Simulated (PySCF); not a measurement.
## A study: C$_{3}$H$_{7}$NSi, SMILES `C=NC1C[SiH2]1`

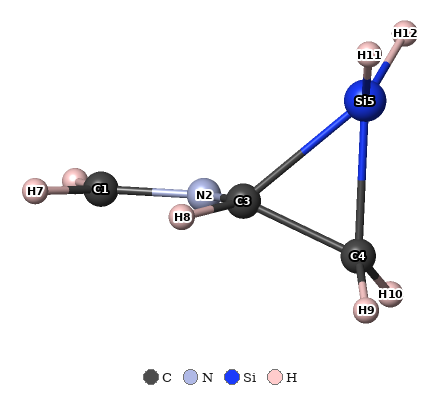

The molecule, with its atoms numbered as below. No frequency check shows the geometry to be a minimum.

Cartesian coordinates (Å):

```
C1      -2.4062    0.2858    0.0572
N2      -1.2683   -0.0037   -0.3999
C3      -0.2098   -0.3209    0.4321
C4       0.8855   -1.1960   -0.1891
Si5      1.4252    0.5872   -0.0143
H6      -3.1837    0.5652   -0.6365
H7      -2.6611    0.2782    1.1230
H8      -0.4438   -0.5023    1.4865
H9       1.2837   -1.9626    0.4606
H10      0.6373   -1.5795   -1.1685
H11      2.2790    0.9398    1.1076
H12      1.3964    1.4521   -1.1740
```

Part 1: Bonding charge

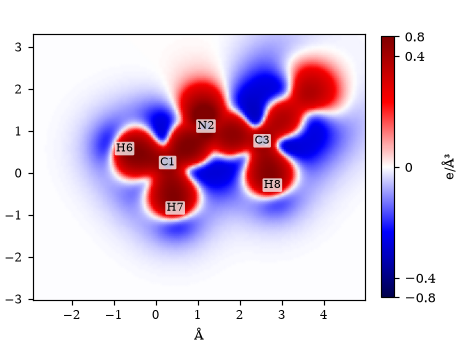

Deformation density (molecule less spherical, spin-averaged free atoms) in the plane of C1, N2, C3, H6, H7 and H8; colour scale in e/Å³, logarithmic beyond ±0.1; red: gain, blue: loss.

Method: HF/def2-SVPD; geometry: GFN2-xTB; program: PySCF.

**Describe the bonding that the map shows.**

C1–H6: +0.77 e/Å³ at the bond critical point (bond length 1.08 Å). C1–N2: +0.72 e/Å³ at the bond critical point (bond length 1.26 Å). C1–H7: +0.72 e/Å³ at the bond critical point (bond length 1.10 Å). C3–H8: +0.68 e/Å³ at the bond critical point (bond length 1.09 Å). N2–C3: +0.44 e/Å³ at the bond critical point (bond length 1.38 Å). In all, 2.8 electrons gather in the regions of gain relative to the promolecule.

**Where do the Hirshfeld charges lie?**

The highest Hirshfeld charge is on Si5 (+0.34 e), the lowest on C4 (−0.18 e).

Part 2: Local ionisation energy

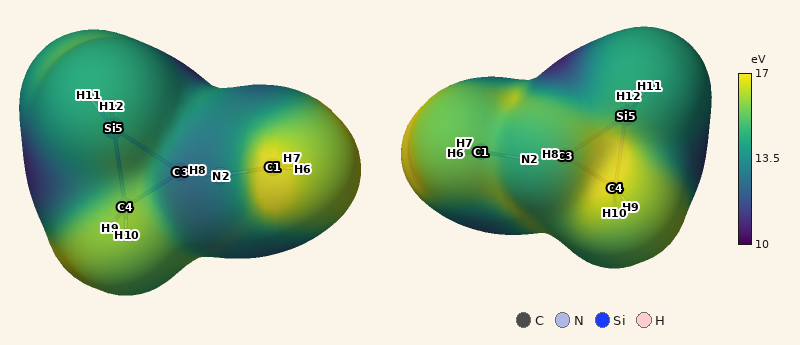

Average local ionisation energy on the surface of electron density 0.001 a.u. (back view left, front view right).

**Where are the most loosely bound electrons on this surface?**

The lowest value is 10.8 eV, off the C3–Si5 bond (2.3 to 2.5 Å from its atoms). Further minima include 12.3 eV, over C1, off the plane of its three bonds (2.0 Å); 12.3 eV, 2.0 Å from N2; 12.7 eV, over C1, off the plane of its three bonds (2.0 Å). For comparison, the highest occupied orbital lies at −8.6 eV.

Part 3: Localised orbitals

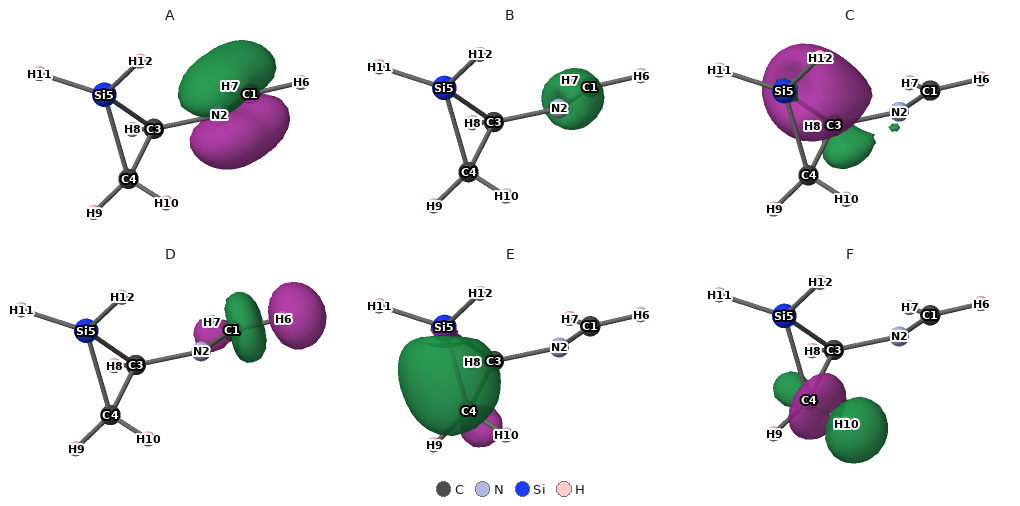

Intrinsic bond orbitals (IBO), occupied and valence-virtual; each surface holds about 70 % of the orbital's density. Energies are diagonal elements of the Fock matrix.

Level of theory: TPSSh/def2-TZVP (PySCF), at a geometry from GFN2-xTB.

**Name the orbitals, with their atomic make-up and energies.**

By panel:
- A: π bond N2–C1 (N2 52 %, C1 47 %; −8.5 eV)
- B: σ bond N2–C1 (N2 57 %, C1 43 %; −19.9 eV)
- C: σ bond C3–Si5 (C3 60 %, Si5 35 %; −9.6 eV)
- D: σ* orbital H6–C1 (H6 57 %, C1 42 %; 10.0 eV)
- E: σ bond C4–Si5 (C4 61 %, Si5 38 %; −9.8 eV)
- F: σ* orbital H10–C4 (H10 58 %, C4 41 %; 9.8 eV)

Timing: of two timed runs behind this (inputs of 12 atoms), the shorter needed 2.2 s of wall time and the longer 42 s, on one thread of Intel Xeon Platinum 8488C (Sapphire Rapids). The hosts were shared with other jobs.
